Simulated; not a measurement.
## Electronic structure of CH4F3GaO (SMILES C[OH+][Ga-]([F])([F])[F]) in real space

```xyz
10

C     0.5431   -0.9125    0.9703
F    -1.0742    0.3779   -2.3200
F     0.3012    2.6504   -0.9108
F    -1.7495    1.0339    0.5350
Ga   -0.6567    1.1978   -0.8241
O     0.6009   -0.3014   -0.3230
H     1.3643   -1.6357    1.0662
H    -0.4300   -1.3954    1.1359
H     0.6733   -0.1114    1.7063
H     0.5105   -0.9549   -1.0329
```

Geometry: PBE0-D4/def2-SVP.

Method: isolated molecule in a Gaussian basis; Kohn-Sham density functional theory, functional PBE0.

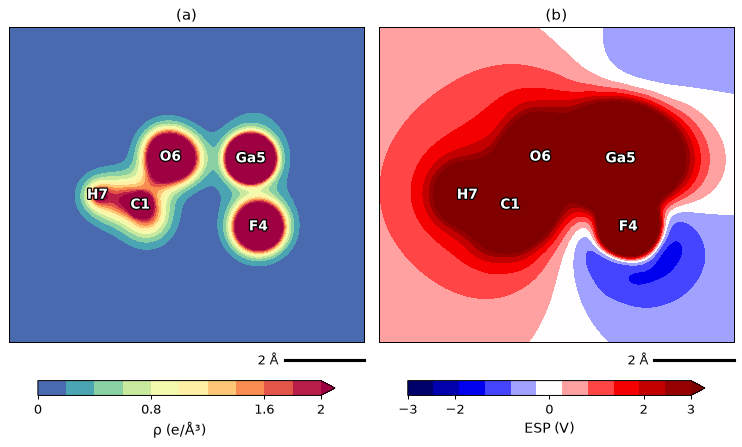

Figure 1. (a) total electron density; (b) electrostatic potential on the plane of atoms O6, C1 and H7.

### Read the bonding off the picture.

- The section cuts through C, F, Ga, O and H sites.
- C–O (1.43 Å): the density is about 1.9 e/Å³ at the midpoint, with its minimum of 1.5 e/Å³ about 0.5 Å from C.
- Ga–F (1.75 Å): ρ is about 0.84 e/Å³ halfway.
- Ga–O (2.02 Å): ρ at the midpoint is about 0.49 e/Å³.
- C–H (1.10 Å): ρ at the midpoint is about 2 e/Å³.
- In this plane, outside the dense part of the molecule, the potential is most negative (−1.6 V) near F4.

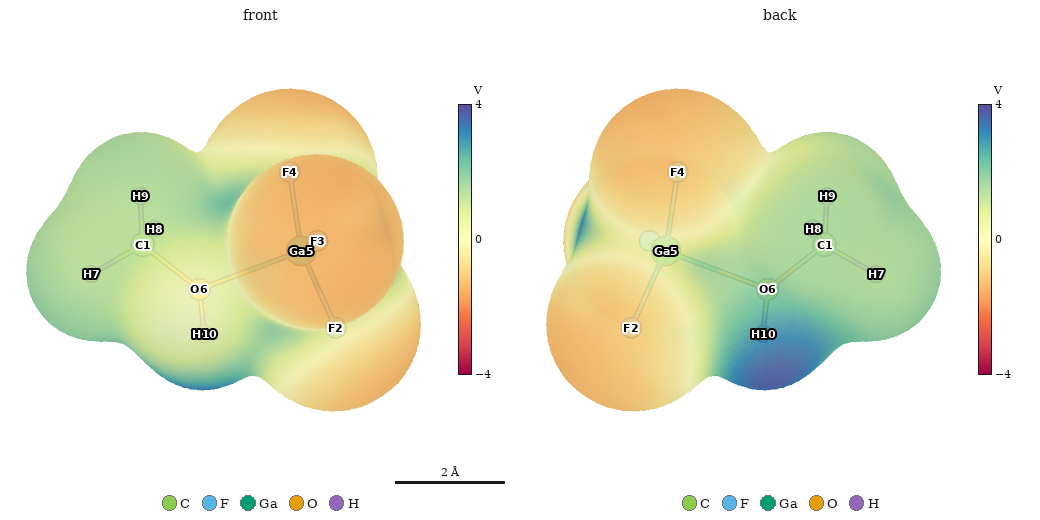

Figure 2. The electrostatic potential painted on the density surface at 0.002 e/bohr³, seen from the front and from behind; red is negative and blue positive.

### Which sites attract a positive test charge, and which a negative one?

A positive charge is drawn to the negative regions and a negative charge to the positive ones. The most negative region (about −1.5 V, or −35 kcal/mol for a unit charge) lies over F3, the most positive (about +3.7 V, or +85 kcal/mol for a unit charge) over H10.

### How polar is the molecule by this calculation?

Its dipole moment is 5.52 D.

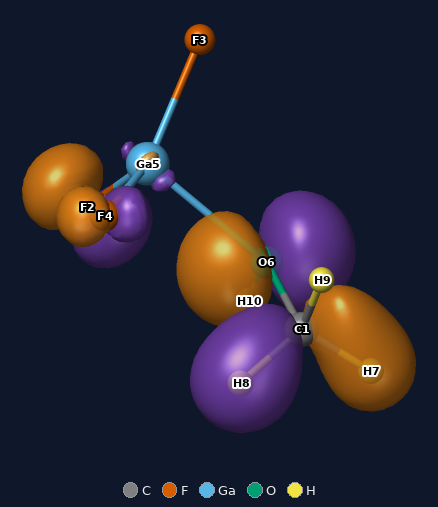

Figure 3. The HOMO at ±0.15 Å⁻³ᐟ² (orange and purple are the two phases), seen at an oblique angle.

### Describe this orbital and give its energy.

It lies mainly on O6 (about 45 %), F2 (about 15 %), C1 (about 15 %), H8 (about 10 %) and H7 (about 5 %). Its energy is −10.56 eV.

Cost: the run behind this (10 atoms in its input) took 8.4 s (wall time) on 2 threads of Arm Neoverse V1. Command: `dft run input.yaml --threads 2 --pin off --max-ram 5220MiB --events-out events.jsonl --progress --plain --runs-dir runs`. The host was shared with other jobs. The program was a development build.
